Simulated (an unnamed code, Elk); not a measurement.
## ZrZn3Fe2: X-ray structure factors from the self-consistent density

Structure refinements treat a crystal as free atoms side by side. For a made-up structure of ZrZn3Fe2 (cell and positions from a PBEsol relaxation) the runs below show what the calculated density changes in F(hkl).

Program: Elk 11.2.3 (patched build). Level of theory: DFT, PBE, all-electron APW+lo, Dirac cores, scalar-relativistic bands, static density, ferromagnetic start. Results are calculated unless marked as measured.

The structure was built from a prototype and need not be the compound's stable phase.

### Step 1. Set-up

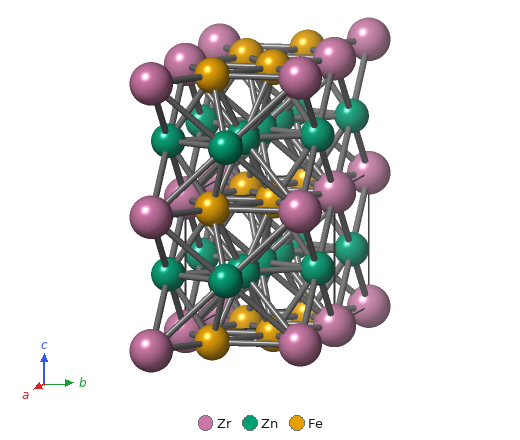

Start, viewed slightly off an axis; zirconium pink, zinc teal, iron orange. 2×1×2 cells are drawn. Some periodic images of atoms are drawn too.

### Step 2. Ground state and structure factors

An all-electron density is needed, since X-rays see the cores too. Task 0 finds the density and task 195 Fourier-transforms it; tshift is off so that phases refer to the origin typed.

elk.in reads:

```
tasks
  0
  195
  196

xctype
  20

spinpol
  .true.

rgkmax
  7.0

gmaxvr
  14.0

lmaxo
  7

lmaxapw
  8

swidth
  0.002

tshift
  .false.

ramdisk
  .false.

hmaxvr
  5.5

maxscl
  120

epspot
  1e-06

reducebf
  0.8

sppath
  './'

avec
  9.16182870405 0.00000000000 0.00000000000
  -4.58091435202 7.93437640283 0.00000000000
  0.00000000000 0.00000000000 7.89839328099

atoms
  3
  'Zr.in'
  1
  -0.0000000000 -0.0000000000 0.0000000000   0.000000 0.000000 0.000000
  'Zn.in'
  3
  0.0000000000 0.5000000000 0.5000000000   0.000000 0.000000 0.000000
  0.5000000000 0.5000000000 0.5000000000   0.000000 0.000000 0.000000
  0.5000000000 -0.0000000000 0.5000000000   0.000000 0.000000 0.000000
  'Fe.in'
  2
  0.6666666667 0.3333333333 0.0000000000   0.000000 0.000000 -0.105000
  0.3333333333 0.6666666667 0.0000000000   0.000000 0.000000 -0.105000

ngridk
  5 5 5
```

Run with:

```sh
$ OMP_NUM_THREADS=4 elk
```

Numbers of over 12 decimals in the logs are rounded to 6 here.

The program printed:

```text
┌─────────────────────────┐
│ Elk code version 11.2.3 │
└─────────────────────────┘

All units are atomic (Hartree, Bohr, etc.)

┌─────────────────────────────────────────────────┐
│ Ground-state run starting from atomic densities │
└─────────────────────────────────────────────────┘

Lattice vectors :
   9.161828704       0.000000000       0.000000000
  -4.580914352       7.934376403       0.000000000
   0.000000000       0.000000000       7.898393281

Reciprocal lattice vectors :
  0.6858003473      0.3959470151      -0.000000000
   0.000000000      0.7918940303       0.000000000
   0.000000000      -0.000000000      0.7955017032

Unit cell volume      :    574.1610422
Brillouin zone volume :   0.4320220203

Muffin-tin inner radius fraction :   0.1000000000E-01

Nuclei treated as point charges

Species : 1 (Zr)
 parameters loaded from : Zr.in
 name : zirconium
 nuclear charge    :   -40.00000000
 electronic charge :    40.00000000
 atomic mass :    166291.1793
 muffin-tin radius :    2.600000000
 number of radial points in muffin-tin :   1193
 inner part over the whole radius :   0.9967875514E-02
 number on inner part of muffin-tin    :    848
 approximate nuclear radius :   0.8202877663E-04
 number of mesh points to nuclear radius :    417
 atomic positions (lattice), magnetic fields (Cartesian) :
  1 :   0.00000000  0.00000000  0.00000000    0.00000000  0.00000000  0.00000000

Species : 2 (Zn)
 parameters loaded from : Zn.in
 name : zinc
 nuclear charge    :   -30.00000000
 electronic charge :    30.00000000
 atomic mass :    119233.3130
 muffin-tin radius :    2.265457176
 number of radial points in muffin-tin :    993
 inner part over the whole radius :   0.9855808748E-02
 number on inner part of muffin-tin    :    700
 approximate nuclear radius :   0.7484757725E-04
 number of mesh points to nuclear radius :    339
 atomic positions (lattice), magnetic fields (Cartesian) :
  1 :   0.00000000  0.50000000  0.50000000    0.00000000  0.00000000  0.00000000
  2 :   0.50000000  0.50000000  0.50000000    0.00000000  0.00000000  0.00000000
  3 :   0.50000000  0.00000000  0.50000000    0.00000000  0.00000000  0.00000000

Species : 3 (Fe)
 parameters loaded from : Fe.in
 name : iron
 nuclear charge    :   -26.00000000
 electronic charge :    26.00000000
 atomic mass :    101799.2075
 muffin-tin radius :    2.400000000
 number of radial points in muffin-tin :    993
 inner part over the whole radius :   0.9896234358E-02
 number on inner part of muffin-tin    :    700
 approximate nuclear radius :   0.7160107270E-04
 number of mesh points to nuclear radius :    332
 atomic positions (lattice), magnetic fields (Cartesian) :
  1 :  -0.33333333  0.33333333  0.00000000    0.00000000  0.00000000 -0.10500000
  2 :   0.33333333 -0.33333333  0.00000000    0.00000000  0.00000000 -0.10500000

Total number of atoms per unit cell :    6
Total muffin-tin volume :    335.5430053
 ratio of muffin-tin to unit cell volume :   0.5844057341

Spin treatment :
 spin-polarised
 global magnetic field (Cartesian) :    0.000000000       0.000000000       0.000000000
 collinear magnetisation in z-direction

Number of Bravais lattice symmetries :   24
Number of crystal symmetries         :   24
Crystal has inversion symmetry
Real symmetric eigensolver will be used

k-point grid :      5     5     5
k-point offset :    0.000000000       0.000000000       0.000000000
k-point set is reduced with full crystal symmetry group
Total number of k-points :       15

Muffin-tin radius times maximum |G+k| :    7.000000000
 using average radius
Maximum |G+k| for APW functions       :    2.958502454
Maximum (1/2)|G+k|²                   :    4.376368384
Maximum |G| for potential and density :    14.00000000
Constant for pseudocharge density :    9
 order of it for each species :   16  16  16
 order of it for pair densities of each species (exact exchange by exxq0 0: 17) :   12   9  10
Radial integration step length :    1

G-vector grid sizes :     42    42    36
[...]
Absolute change in total energy (target)   :   0.5137049088     (  0.1000000000E-03)

[... loops 3 to 21 left out ...]

┌──────────────────┐
│ Loop number : 22 │
└──────────────────┘

Energies :
 Fermi                       :     0.302991
 sum of occupied eigenvalues :     -6684.4369239995
 electron kinetic            :      11786.692677299
 core electron kinetic       :      10796.889016012
 Coulomb                     :     -22878.492255052
 Coulomb potential           :     -17897.242990650
 nuclear-nuclear             :     -1736.7147959099
 electron-nuclear            :     -24442.790716703
 Hartree                     :      3301.0132575603
 Madelung                    :     -13929.870759727
 xc potential                :     -573.70493539462
 xc effective B-field        :    -0.181655
 external B-field            :      0.000000
 exchange                    :     -432.48555048584
 correlation                 :     -8.858915
 electron entropic           :    -0.20074209260368E-02
 total energy                :     -11533.146050431
 (external B-field energy excluded from total)

Density of states at Fermi energy :    154.3711371
 (states/Hartree/unit cell)

Estimated indirect band gap :   0.2200190734E-02
 from k-point 14 to k-point 5
Estimated direct band gap   :   0.2737504639E-02
 at k-point 14

Charges :
 core                        :    84.00000000
 valence                     :    98.00000000
 interstitial                :    7.100523735
 muffin-tins (core leakage)
  species : 1 (Zr)
[...]
species : 2 (Zn)
[...]
species : 3 (Fe)
[...]
total in muffin-tins        :    174.8994763
 total calculated charge     :    181.9990347
 total charge                :    182.0000000
 error                       :   0.9652775273E-03

Moments :
 interstitial                :  -0.1412715756E-01
 muffin-tins
  species : 1 (Zr)
[...]
species : 2 (Zn)
[...]
species : 3 (Fe)
[...]
total in muffin-tins        :    4.172509153
 total moment                :    4.158381995

RMS change in Kohn-Sham potential (target) :   0.4496618211E-06 (  0.1000000000E-05)
Absolute change in total energy (target)   :   0.2646965731E-04 (  0.1000000000E-03)

Convergence targets achieved

┌──────────────────┐
│ Loop number : 23 │
└──────────────────┘

Energies :
 Fermi                       :     0.302991
 sum of occupied eigenvalues :     -6684.4369136670
 electron kinetic            :      11786.692684376
 core electron kinetic       :      10796.889035094
 Coulomb                     :     -22878.492247894
 Coulomb potential           :     -17897.243010951
 nuclear-nuclear             :     -1736.7147959099
 electron-nuclear            :     -24442.790679396
 Hartree                     :      3301.0132274118
 Madelung                    :     -13929.870742419
 xc potential                :     -573.70491905731
 xc effective B-field        :    -0.181657
 external B-field            :      0.000000
 exchange                    :     -432.48554993849
 correlation                 :     -8.858915
 electron entropic           :    -0.20074256636470E-02
 total energy                :     -11533.146035539
 (external B-field energy excluded from total)

Density of states at Fermi energy :    154.3711345
 (states/Hartree/unit cell)

Estimated indirect band gap :   0.2199397195E-02
 from k-point 14 to k-point 5
Estimated direct band gap   :   0.2737393432E-02
 at k-point 14

Charges :
 core                        :    84.00000000
 valence                     :    98.00000000
 interstitial                :    7.100525493
 muffin-tins (core leakage)
  species : 1 (Zr)
[...]
species : 2 (Zn)
[...]
atom 3                    :    28.90411622     (  0.1810708700E-03)
  species : 3 (Fe)
   atom 1                    :    25.15857312     ( -0.2258118368E-06)
   atom 2                    :    25.15857312     ( -0.2258118368E-06)
 total in muffin-tins        :    174.8994745
 total calculated charge     :    181.9990347
 total charge                :    182.0000000
 error                       :   0.9652772488E-03

Moments :
 interstitial                :  -0.1413345352E-01
 muffin-tins
  species : 1 (Zr)
[...]
species : 2 (Zn)
[...]
atom 3                    :  -0.1506054029E-01
  species : 3 (Fe)
   atom 1                    :    2.144797983
   atom 2                    :    2.144797983
 total in muffin-tins        :    4.172531568
 total moment                :    4.158398114

┌──────────────────────────────┐
│ Self-consistent loop stopped │
└──────────────────────────────┘

Warning : core states of species 2 leak from the muffin-tin :   0.1810708700E-03

Wrote STATE.OUT
```

It took 5.2 min on 4 threads of Arm Neoverse V1, shared host; peak memory 0.64 GiB.

SFACRHO.OUT:

```text

h k l indices transformed by vhmat matrix:
   1.000000000       0.000000000       0.000000000    
   0.000000000       1.000000000       0.000000000    
   0.000000000       0.000000000       1.000000000    

      h      k      l  multipl.   |H|            Re(F)            Im(F)           |F|

      0      0      0      1   0.0000000       182.00000      0.17040087E-17   182.00000    
     -1      1      0      6  0.79189403      -15.094457     -0.39840426E-14   15.094457    
      0      0      1      2  0.79550170      0.31701816      0.43679456E-13  0.31701816    
     -1      0      1     12   1.1224612       36.875891      0.99601064E-14   36.875891    
      2     -1      0      6   1.3716007       46.548407     -0.59136887E-14   46.548407    
     -2      2      0      6   1.5837881       78.930699      0.35856383E-13   78.930699    
     -2      1     -1     12   1.5855950       89.359897     -0.16632225E-13   89.359897    
      0      0     -2      2   1.5910034       134.74437      0.76617242E-13   134.74437    
      2      0      1     12   1.7723452      -54.249285      0.11553723E-12   54.249285    
      1      0     -2     12   1.7771854      -10.798186      0.21912234E-13   10.798186    
      1     -3      0     12   2.0951547      -9.6309876     -0.19920213E-13   9.6309876    
     -2      1      2     12   2.1006143       38.849766      0.75521092E-14   38.849766    
     -3      2     -1     24   2.2410926       29.530680      0.79680851E-14   29.530680    
      2     -2     -2     12   2.2449224       68.070963      0.99601064E-14   68.070963    
      3     -3      0      6   2.3756821       36.356570      0.38397961E-13   36.356570    
      0      0     -3      2   2.3865051     -0.84257259     -0.20626397E-13  0.84257259    
     -3      0      1     12   2.5053320       71.310917      0.11102017E-13   71.310917    
     -1      1     -3     12   2.5144587       27.955720      0.59760638E-14   27.955720
```

Elk indexes on the primitive cell of elk.in and gives |H| = 4π sin θ/λ in inverse bohr. Below, one row stands for each form hkl of the conventional cell (m members, Friedel mates merged), F is for one primitive cell and the density is static (no thermal factor). Free-atom factors are Waasmaier and Kirfel's, and R is Σm||F|−|F'||/Σm|F|.

| hkl | m | sin θ/λ (Å⁻¹) | abs F, DFT | neutral atoms | diff. |
| --- | --- | --- | --- | --- | --- |
| 100 | 6 | 0.119 | 15.095 | 14.894 | +0.201 |
| 001 | 2 | 0.120 | 0.317 | 0.506 | -0.189 |
| 101 | 12 | 0.169 | 36.876 | 37.093 | -0.217 |
| 110 | 6 | 0.206 | 46.548 | 46.702 | -0.154 |
| 200 | 6 | 0.238 | 78.931 | 79.647 | -0.716 |
| 111 | 12 | 0.238 | 89.360 | 90.053 | -0.693 |
| 002 | 2 | 0.239 | 134.744 | 135.672 | -0.928 |
| 201 | 12 | 0.267 | 54.249 | 55.051 | -0.802 |
| 102 | 12 | 0.267 | 10.798 | 11.229 | -0.431 |
| 210 | 12 | 0.315 | 9.631 | 9.963 | -0.332 |
| 112 | 12 | 0.316 | 38.850 | 38.803 | +0.047 |
| 211 | 24 | 0.337 | 29.531 | 29.550 | -0.019 |
| 202 | 12 | 0.338 | 68.071 | 68.409 | -0.338 |
| 300 | 6 | 0.357 | 36.357 | 36.230 | +0.127 |

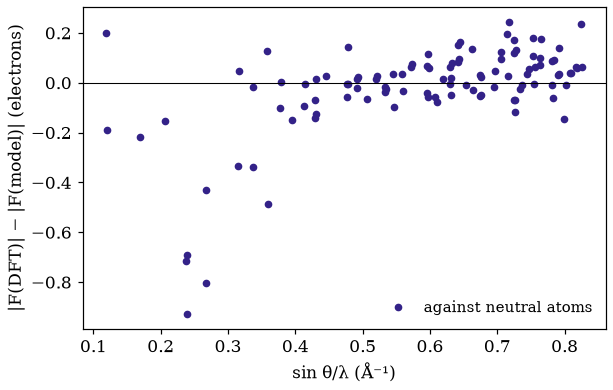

Difference between the calculated structure factors and the independent-atom ones.

### Step 3. The magnetisation density

The same run holds the spin density, and task 196 transforms it. The order is that of the start, and no other was tried.

SFACMAG_1.OUT:

```text

h k l indices transformed by vhmat matrix:
   1.000000000       0.000000000       0.000000000    
   0.000000000       1.000000000       0.000000000    
   0.000000000       0.000000000       1.000000000    

      h      k      l  multipl.   |H|            Re(F)            Im(F)           |F|

      0      0      0      1   0.0000000       4.1583983      0.22237302E-17   4.1583983    
     -1      1      0      6  0.79189403      -1.8600416      -0.0000000       1.8600416    
      0      0      1      2  0.79550170       3.6017026      0.12742952E-16   3.6017026    
     -1      0      1     12   1.1224612      -1.7609493     -0.49800532E-15   1.7609493    
      2     -1      0      6   1.3716007       3.0625780     -0.17495227E-16   3.0625780    
     -2      2      0      6   1.5837881      -1.2713308     -0.12450133E-15   1.2713308    
     -2      1     -1     12   1.5855950       2.6374583      0.80586691E-17   2.6374583    
      0      0     -2      2   1.5910034       2.5932454      0.52588707E-16   2.5932454    
      2      0      1     12   1.7723452      -1.2612603      0.24900266E-15   1.2612603    
      1      0     -2     12   1.7771854      -1.1742225      0.24900266E-15   1.1742225    
      1     -3      0     12   2.0951547     -0.87134566     -0.62250665E-15  0.87134566    
     -2      1      2     12   2.1006143       1.8012868      0.14461934E-16   1.8012868    
     -3      2     -1     24   2.2410926     -0.78644153      0.12450133E-15  0.78644153    
      2     -2     -2     12   2.2449224     -0.82596319      0.24900266E-15  0.82596319    
      3     -3      0      6   2.3756821       1.4603033      0.13447116E-14   1.4603033    
      0      0     -3      2   2.3865051       1.3814415     -0.44087577E-17   1.3814415
```

The total moment is 4.16 μB a cell; sphere moments: Zr1 -0.07, Zn2 -0.02, Zn3 -0.02, Zn4 -0.02, Fe5 +2.14, Fe6 +2.14 μB. Polarised neutrons measure spin and orbital magnetisation together; without spin-orbit coupling the run gives the spin part:

| hkl | sin θ/λ (Å⁻¹) | abs F_M (μB) |
| --- | --- | --- |
| 100 | 0.119 | 1.860 |
| 001 | 0.120 | 3.602 |
| 101 | 0.169 | 1.761 |
| 110 | 0.206 | 3.063 |
| 200 | 0.238 | 1.271 |
| 111 | 0.238 | 2.638 |
| 002 | 0.239 | 2.593 |
| 201 | 0.267 | 1.261 |
| 102 | 0.267 | 1.174 |
| 210 | 0.315 | 0.871 |
| 112 | 0.316 | 1.801 |
| 211 | 0.337 | 0.786 |
| 202 | 0.338 | 0.826 |
| 300 | 0.357 | 1.460 |

(Continued in part 2 of 2.)

[Logs are printed without paths, hosts, clocks, repeated set-up lines and the standing remarks that a program may print on its own settings, such as how far it seeks lower states.]

[Hosts, paths, dates, database ids (printed as entryN), source tags and the programs' standing remarks are cut or masked in the printed files.]
